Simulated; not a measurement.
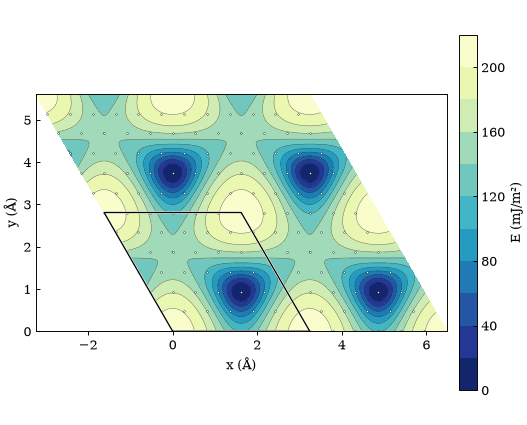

A bilayer of two HfO₂ sheets of the 1T type (6 atoms in the cell). 
- The upper layer of a bilayer is slid over the lower one; relaxed at each slide: the heights of all atoms; the origin of the map has O6 above O2.
- Places are given modulo a cell vector. The map is drawn in real space over the plane of the slide.
- The scan uses a 6 × 6 grid; 10 points were computed and 26 follow by symmetry.
- Energies are in mJ/m², from the lowest grid point.
- The calculation used DFT PBE+D3(BJ), scalar-relativistic, plane waves, PAW. Settings: cutoff 420 eV, k-mesh 9×9×1, gaussian smearing 0.05 eV, no spin polarisation.

The picture shows filled contours, dots at the grid points, the outline of one cell of the 2 × 2 shown. Between grid points the surface is interpolated.

The lowest grid point is at (4/6, 2/6) of the cell vectors. The highest grid point, (0/6, 0/6) of the cell vectors, lies 213 mJ/m² above the lowest. On the interpolated surface the easiest way out of the lowest well to its copy in the next cell or period passes a barrier of about 141 mJ/m². Facing atoms of the upper layer at the lowest point: O above Hf of a deeper plane, the Hf behind them above O; at the highest: O above O, the Hf behind them above O. The relaxed distance between the facing planes is 2.28 Å at the lowest and 3.17 Å at the highest point.

The scan is repeated rigidly (the distance between the facing planes is held at 2.70 Å); all else is set up alike. At a held distance the lowest stacking need not be the one that binds best once the distance relaxes.

Q: What will the new map look like?

A: The lowest place stays at (4/6, 2/6) of the cell vectors. The span from the lowest to the highest grid point grows from 213 to 271 mJ/m². The easiest pass out of the lowest well goes from about 141 to about 94 mJ/m² on the interpolated surfaces. In the new map: facing atoms of the upper layer at the lowest point: O above Hf of a deeper plane, the Hf behind them above O; at the highest: O above O, the Hf behind them above O.

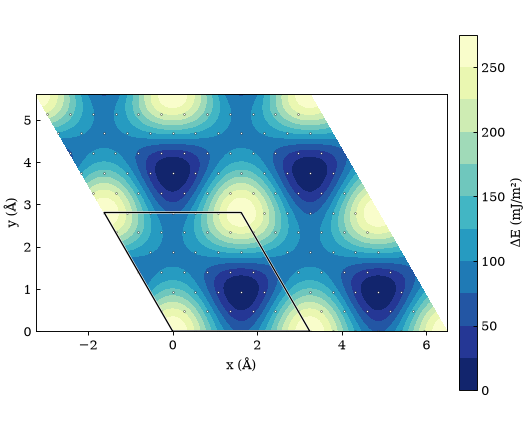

The map after the change, on a colour scale of its own. In the figure: filled contours, dots at the grid points, the outline of one cell of the 2 × 2 shown. Between grid points the surface is interpolated.

PAW datasets: the set soft_1.

Of two timed runs behind this (inputs of 6 atoms), the shorter took 4.9 min of wall time and the longer 5.3 min, on one thread of AMD EPYC 9R45 (Zen 5) or Arm Neoverse V1. Launch command: `dft run input.yaml --threads 1 --pin off --max-ram 3072MiB --backend cpu --events-out ev --progress --plain --runs-dir out`. The hosts were shared with other jobs. The program was a development build.
